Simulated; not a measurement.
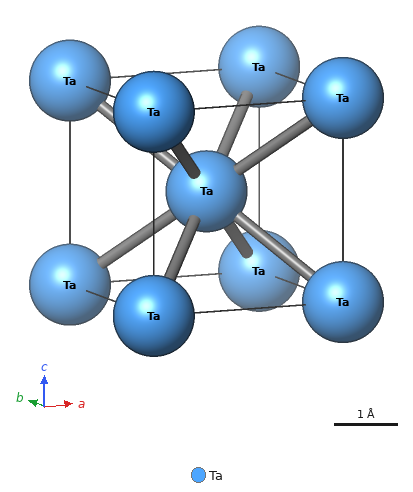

Figure 1. The starting structure (ball-and-stick view of the cell 2 times as large as that of the calculation, set on its symmetry axes, seen slightly off an axis).

**Ta: geometry relaxation (part 1 of 2)**

The run: geometry relaxation of Ta (1 atom in the cell). Method and program: DFT, PBE, plane waves, PAW, no spin polarisation.

The structure is a generated one, with these elements put on the sites of a known structure type; it need not be a known phase.

Input
```yaml
crystal:
  lattice:
    - [-1.667867, 1.667867, 1.667867]
    - [1.667867, -1.667867, 1.667867]
    - [1.667867, 1.667867, -1.667867]
  atoms:
    - { symbol: Ta, position: [0.0, 0.0, 0.0] }
  symmetry: { tolerance: 0.0003 }
kpoints:
  mp_grid: { grid: [4, 4, 4], shift: [0, 0, 0] }
magnetization:
  spin_polarized: false
scf:
  occupations: { method: cold, width: 0.2128 }
  mixing: { algorithm: broyden, beta: 0.9 }
hamiltonian:
  pseudopotentials: { kind: paw, source: dft }
  xc: pbe
basis:
  ecutwfc: 420
output:
  forces: true
  stress: true
  eigenvalues: true
relax:
  max_steps: 40
  cell: {}
```

Machine: 1 thread of Intel Xeon (Sapphire Rapids), 192 GiB of memory available, shared host.

Command:
```bash
dft run input.yaml --threads 1 --pin off --max-ram 2560MiB --backend cpu --events-out ev --progress --plain --runs-dir out
```

Output
```
Warning: basis.ecutwfc = 420 eV is below the records' recommended 520 eV, and the density's cutoff is lower with it unless basis.ecutrho_ratio is high enough to keep the records' density cutoff: compare with a run at a higher cutoff
The last accepted step is kept in [file] (removed where the run ends without a failure and the disk answers)
Engine: dft, x86_64-unknown-linux-gnu
Pseudopotentials: kind: paw
Pseudopotential: Ta, paw, valence charge 27, recommended cutoff 520 eV (normal), Ta.paw
Functional definition: PBE
  parameter kappa = 0.804
  parameter beta = 0.06672455060314922
  exchange = pbe_x(kappa = kappa, mu = beta*pi^2/3)
  correlation = pbe_c(beta = beta)
Crystal: 1 atoms, lattice volume = 18.559 Å³
Basis set: ecut = 420 eV, 369 PW (Γ), exchange–correlation on 40×40×40 points (8 copies of the dense FFT grid, shifted against one another)
Bands: 18, of which v1, the nominal top of the filled ones, is band 14 counted from 1 (13 counted from 0)
Symmetry: 48 space group operations
Space group: Im-3m (ITA 229), of the structure as read, at distance tolerance 7.9e-4 Å
k-points: 8 of 64
Non-local potential: Ta, projectors of the file, l = 0: 3, l = 1: 3, l = 2: 2, l = 3: 3
PAW form: soft (Blöchl's): semilocal exchange-correlation on the pseudo side does not see the compensation charge
PAW one-centre angular grid: Ta, 590 points (default); XC on 96 Gauss nodes
Initial density: superposition of atomic densities (chi_scale 0.1, normalization cell)
Initial wavefunctions: pseudopotential atomic-orbital guess
Functional: x = pbe(κ = 0.804, μ = 0.2195149727645171), c = pbe(β = 0.06672455060314922)
SCF iter   1: F=—  HF=-16781.808474 eV  |F-HF|=—  |Δ(HF+E_count)|=         —  Δρ=4.28e-2  dr2=3.82e-1  ethr=3.10e-3  ⟨swp⟩=4.6  Hψ=636  notcnv=0
preconditioner: auto → none  [insulator: Δε(μ)=0.935 eV  Ē_g=24.387 eV  σ=0.213 eV  W_gap=0.51  n_scr=12 (ndim 8)  ℏωp=43.1 eV  f_vac=0.000  D(μ)=1.03/eV (n_scr^D=12)  ε∞_Penn≈4.1]
SCF iter   2: F=—  HF=-16781.767268 eV  |F-HF|=—  |Δ(HF+E_count)|=   4.12e-2  S|Δr|=    0.00e0  Δρ=3.18e-2  dr2=1.57e-1  ethr=1.42e-3  ⟨swp⟩=2.0  Hψ=348  notcnv=0  defer=4  κ⁻¹=1.0e0(r=1)
SCF iter   3: F=—  HF=-16781.681101 eV  |F-HF|=—  |Δ(HF+E_count)|=   8.62e-2  S|Δr|=    0.00e0  Δρ=8.98e-3  dr2=8.98e-3  ethr=5.82e-4  ⟨swp⟩=2.0  Hψ=280  notcnv=0  defer=4  κ⁻¹=2.5e-2(r=2)
SCF iter   4: F=—  HF=-16781.669939 eV  |F-HF|=—  |Δ(HF+E_count)|=   1.12e-2  S|Δr|=    0.00e0  Δρ=2.76e-3  dr2=7.82e-4  ethr=3.33e-5  ⟨swp⟩=2.0  Hψ=246  notcnv=0  defer=4  κ⁻¹=3.6e-4(r=3)
SCF iter   5: F=—  HF=-16781.669074 eV  |F-HF|=—  |Δ(HF+E_count)|=   8.65e-4  S|Δr|=    0.00e0  Δρ=1.28e-4  dr2=1.93e-6  ethr=2.90e-6  ⟨swp⟩=2.0  Hψ=246  notcnv=0  defer=4  κ⁻¹=1.2e-7(r=4)
SCF iter   6: F=—  HF=-16781.669067 eV  |F-HF|=—  |Δ(HF+E_count)|=   6.90e-6  S|Δr|=    0.00e0  Δρ=1.52e-5  dr2=2.83e-8  ethr=3.70e-10  ⟨swp⟩=8.0  Hψ=700  notcnv=0  κ⁻¹=3.5e-9(r=5)
SCF iter   7: F=-16781.669067 eV  HF=-16781.669067 eV  |F-HF|=7.28e-12  |Δ(HF+E_count)|=   3.04e-8  S|Δr|=    0.00e0  Δρ=1.14e-7  dr2=1.60e-12  ethr=1.05e-10  ⟨swp⟩=1.5  Hψ=439  notcnv=0
SCF 1 converged in 7 iterations: F = -16781.669067 eV  dr2 = 1.60e-12
  greatest PAW one-centre occupation: 0.998 electrons in one spin orbital (limit 2), on the Ta atom at site 0 (counted from 0), in its partial waves of l = 0
relax step   1: F+E_penalty+E_count = -16781.66906716 eV  Δ(F+E_penalty+E_count) = +0.000e0 eV  max|allowed force component| = 0.000e0 eV/Å  Δτ_max = 0.0000 Å  P = -3.201 GPa  Ω = 18.559 Å³  (7 SCF iters, dr2 threshold 1.00e-7 eV, accepted)
Crystal: 1 atoms, lattice volume = 17.407 Å³
Basis set: ecut = 420 eV, 321 PW (Γ), exchange–correlation on 40×40×40 points (8 copies of the dense FFT grid, shifted against one another)
Initial density: handed on by an earlier stage of this run
Initial wavefunctions: those handed on with the density
iter 1 solved again at ethr=8.30e-7 eV; its pass at ethr=3.10e-3 eV (dr2=2.24e-4 eV) is discarded
SCF iter   1: F=—  HF=-16781.653618 eV  |F-HF|=—  |Δ(HF+E_count)|=         —  Δρ=1.63e-3  dr2=2.39e-4  ethr=8.30e-7  ⟨swp⟩=2.2  Hψ=827  notcnv=0
preconditioner: auto → none  [insulator: Δε(μ)=0.831 eV  Ē_g=25.370 eV  σ=0.213 eV  W_gap=0.53  n_scr=12 (ndim 8)  ℏωp=44.5 eV  f_vac=0.000  D(μ)=1.06/eV (n_scr^D=12)  ε∞_Penn≈4.1]
SCF iter   2: F=—  HF=-16781.653552 eV  |F-HF|=—  |Δ(HF+E_count)|=   6.60e-5  S|Δr|=    0.00e0  Δρ=3.85e-4  dr2=1.93e-5  ethr=8.30e-7  ⟨swp⟩=2.0  Hψ=247  notcnv=0  κ⁻¹=1.0e0(r=1)
SCF iter   3: F=—  HF=-16781.653513 eV  |F-HF|=—  |Δ(HF+E_count)|=   3.86e-5  S|Δr|=    0.00e0  Δρ=7.39e-5  dr2=6.01e-7  ethr=7.16e-8  ⟨swp⟩=2.0  Hψ=238  notcnv=0  κ⁻¹=2.8e-2(r=2)
SCF iter   4: F=—  HF=-16781.653514 eV  |F-HF|=—  |Δ(HF+E_count)|=   2.45e-7  S|Δr|=    0.00e0  Δρ=7.40e-5  dr2=5.32e-7  ethr=3.70e-10  ⟨swp⟩=6.2  Hψ=720  notcnv=0  κ⁻¹=9.2e-4(r=3)
SCF iter   5: F=—  HF=-16781.653513 eV  |F-HF|=—  |Δ(HF+E_count)|=   5.13e-7  S|Δr|=    0.00e0  Δρ=3.58e-5  dr2=1.24e-7  ethr=1.97e-9  ⟨swp⟩=2.0  Hψ=232  notcnv=0  κ⁻¹=5.9e-6(r=4)
SCF iter   6: F=-16781.653513 eV  HF=-16781.653513 eV  |F-HF|=2.62e-9  |Δ(HF+E_count)|=   1.42e-7  S|Δr|=    0.00e0  Δρ=3.60e-6  dr2=1.36e-9  ethr=3.70e-10  ⟨swp⟩=5.0  Hψ=611  notcnv=0
SCF 2 converged in 6 iterations: F = -16781.653513 eV  dr2 = 1.36e-9
  greatest PAW one-centre occupation: 0.997 electrons in one spin orbital (limit 2), on the Ta atom at site 0 (counted from 0), in its partial waves of l = 3
relax step   2: F+E_penalty+E_count = -16781.65351302 eV  Δ(F+E_penalty+E_count) = +1.555e-2 eV  max|allowed force component| = 0.000e0 eV/Å  Δτ_max = 0.0000 Å  P = +12.539 GPa  Ω = 17.407 Å³  energy of the carried Pulay correction = +1.541e-2 eV  (6 SCF iters, dr2 threshold 1.00e-7 eV, rejected (line search))
Crystal: 1 atoms, lattice volume = 18.312 Å³
iter 1 solved again at ethr=4.72e-7 eV; its pass at ethr=3.10e-3 eV (dr2=1.28e-4 eV) is discarded
SCF iter   1: F=—  HF=-16781.674977 eV  |F-HF|=—  |Δ(HF+E_count)|=         —  Δρ=1.32e-3  dr2=1.70e-4  ethr=4.72e-7  ⟨swp⟩=3.2  Hψ=916  notcnv=0
preconditioner: auto → none  [insulator: Δε(μ)=0.801 eV  Ē_g=25.172 eV  σ=0.213 eV  W_gap=0.54  n_scr=12 (ndim 8)  ℏωp=43.4 eV  f_vac=0.000  D(μ)=1.08/eV (n_scr^D=12)  ε∞_Penn≈4.0]
SCF iter   2: F=—  HF=-16781.674925 eV  |F-HF|=—  |Δ(HF+E_count)|=   5.14e-5  S|Δr|=    0.00e0  Δρ=3.58e-4  dr2=2.03e-5  ethr=4.72e-7  ⟨swp⟩=2.0  Hψ=250  notcnv=0  κ⁻¹=1.0e0(r=1)
SCF iter   3: F=—  HF=-16781.674926 eV  |F-HF|=—  |Δ(HF+E_count)|=   7.23e-7  S|Δr|=    0.00e0  Δρ=1.18e-4  dr2=1.60e-6  ethr=7.50e-8  ⟨swp⟩=2.0  Hψ=244  notcnv=0  κ⁻¹=3.3e-2(r=2)
SCF iter   4: F=—  HF=-16781.674911 eV  |F-HF|=—  |Δ(HF+E_count)|=   1.49e-5  S|Δr|=    0.00e0  Δρ=9.54e-5  dr2=9.36e-7  ethr=5.91e-9  ⟨swp⟩=2.0  Hψ=250  notcnv=0  κ⁻¹=2.4e-3(r=3)
SCF iter   5: F=—  HF=-16781.674910 eV  |F-HF|=—  |Δ(HF+E_count)|=   1.08e-6  S|Δr|=    0.00e0  Δρ=2.28e-5  dr2=5.46e-8  ethr=3.47e-9  ⟨swp⟩=2.0  Hψ=249  notcnv=0  κ⁻¹=7.9e-6(r=4)
SCF iter   6: F=—  HF=-16781.674910 eV  |F-HF|=—  |Δ(HF+E_count)|=   6.59e-8  S|Δr|=    0.00e0  Δρ=3.73e-6  dr2=1.52e-9  ethr=2.02e-10  ⟨swp⟩=2.0  Hψ=250  notcnv=0  κ⁻¹=5.8e-9(r=5)
SCF iter   7: F=-16781.674910 eV  HF=-16781.674910 eV  |F-HF|=3.64e-12  |Δ(HF+E_count)|=   1.45e-9  S|Δr|=    0.00e0  Δρ=1.64e-7  dr2=2.28e-12  ethr=1.00e-12  ⟨swp⟩=5.6  Hψ=831  notcnv=0
SCF 3 converged in 7 iterations: F = -16781.674910 eV  dr2 = 2.28e-12
relax step   3: F+E_penalty+E_count = -16781.67491014 eV  Δ(F+E_penalty+E_count) = -5.843e-3 eV  max|allowed force component| = 0.000e0 eV/Å  Δτ_max = 0.0000 Å  P = -0.185 GPa  Ω = 18.312 Å³  energy of the carried Pulay correction = +3.217e-3 eV  (7 SCF iters, accepted)
Crystal: 1 atoms, lattice volume = 18.297 Å³
iter 1 solved again at ethr=1.31e-8 eV; its pass at ethr=3.10e-3 eV (dr2=3.54e-6 eV) is discarded
SCF iter   1: F=—  HF=-16781.675114 eV  |F-HF|=—  |Δ(HF+E_count)|=         —  Δρ=1.98e-5  dr2=3.90e-8  ethr=1.31e-8  ⟨swp⟩=3.0  Hψ=709  notcnv=0
preconditioner: auto → none  [insulator: Δε(μ)=0.804 eV  Ē_g=25.162 eV  σ=0.213 eV  W_gap=0.54  n_scr=12 (ndim 8)  ℏωp=43.4 eV  f_vac=0.000  D(μ)=1.08/eV (n_scr^D=12)  ε∞_Penn≈4.0]
SCF iter   2: F=-16781.675114 eV  HF=-16781.675114 eV  |F-HF|=1.83e-9  |Δ(HF+E_count)|=   1.58e-8  S|Δr|=    0.00e0  Δρ=4.53e-6  dr2=1.94e-9  ethr=1.44e-10  ⟨swp⟩=4.5  Hψ=496  notcnv=0
SCF 4 converged in 2 iterations: F = -16781.675114 eV  dr2 = 1.94e-9
relax step   4: F+E_penalty+E_count = -16781.67511437 eV  Δ(F+E_penalty+E_count) = -2.042e-4 eV  max|allowed force component| = 0.000e0 eV/Å  Δτ_max = 0.0000 Å  P = +0.003 GPa  Ω = 18.297 Å³  energy of the carried Pulay correction = +3.412e-3 eV  (2 SCF iters, dr2 threshold 8.55e-8 eV, accepted)
Initial wavefunctions: pseudopotential atomic-orbital guess (no wavefunctions were taken with the density)
iter 1 solved again at ethr=1.01e-8 eV; its pass at ethr=3.10e-3 eV (dr2=2.73e-6 eV) is discarded
SCF iter   1: F=—  HF=-16781.671598 eV  |F-HF|=—  |Δ(HF+E_count)|=         —  Δρ=1.46e-4  dr2=6.35e-7  ethr=1.01e-8  ⟨swp⟩=3.4  Hψ=1124  notcnv=0
SCF iter   2: F=—  HF=-16781.671599 eV  |F-HF|=—  |Δ(HF+E_count)|=   6.54e-7  S|Δr|=    0.00e0  Δρ=2.30e-4  dr2=5.71e-6  ethr=2.35e-9  ⟨swp⟩=3.0  Hψ=306  notcnv=0  κ⁻¹=1.0e0(r=1)
SCF iter   3: F=—  HF=-16781.671595 eV  |F-HF|=—  |Δ(HF+E_count)|=   4.43e-6  S|Δr|=    0.00e0  Δρ=1.21e-4  dr2=1.47e-6  ethr=2.35e-9  ⟨swp⟩=2.0  Hψ=250  notcnv=0  κ⁻¹=4.9e-3(r=2)
SCF iter   4: F=—  HF=-16781.671593 eV  |F-HF|=—  |Δ(HF+E_count)|=   1.59e-6  S|Δr|=    0.00e0  Δρ=2.04e-5  dr2=4.43e-8  ethr=2.35e-9  ⟨swp⟩=2.0  Hψ=250  notcnv=0  κ⁻¹=1.0e-3(r=3)
SCF iter   5: F=—  HF=-16781.671593 eV  |F-HF|=—  |Δ(HF+E_count)|=   3.23e-8  S|Δr|=    0.00e0  Δρ=5.69e-7  dr2=2.49e-11  ethr=1.64e-10  ⟨swp⟩=2.0  Hψ=250  notcnv=0  κ⁻¹=2.1e-6(r=4)
SCF iter   6: F=—  HF=-16781.671593 eV  |F-HF|=—  |Δ(HF+E_count)|=  3.13e-10  S|Δr|=    0.00e0  Δρ=5.48e-7  dr2=3.01e-11  ethr=1.00e-12  ⟨swp⟩=7.4  Hψ=754  notcnv=0  κ⁻¹=4.2e-8(r=5)
SCF iter   7: F=-16781.671593 eV  HF=-16781.671593 eV  |F-HF|=0.00e0  |Δ(HF+E_count)|=  2.91e-11  S|Δr|=    0.00e0  Δρ=2.69e-8  dr2=7.05e-14  ethr=1.00e-12  ⟨swp⟩=4.4  Hψ=696  notcnv=0
SCF 5 converged in 7 iterations: F = -16781.671593 eV  dr2 = 7.05e-14
```

Run time: the run behind this needed 2.9 s (wall time) on one thread of Intel Xeon Platinum 8488C (Sapphire Rapids). The machine was shared with other jobs. The program was a development build.
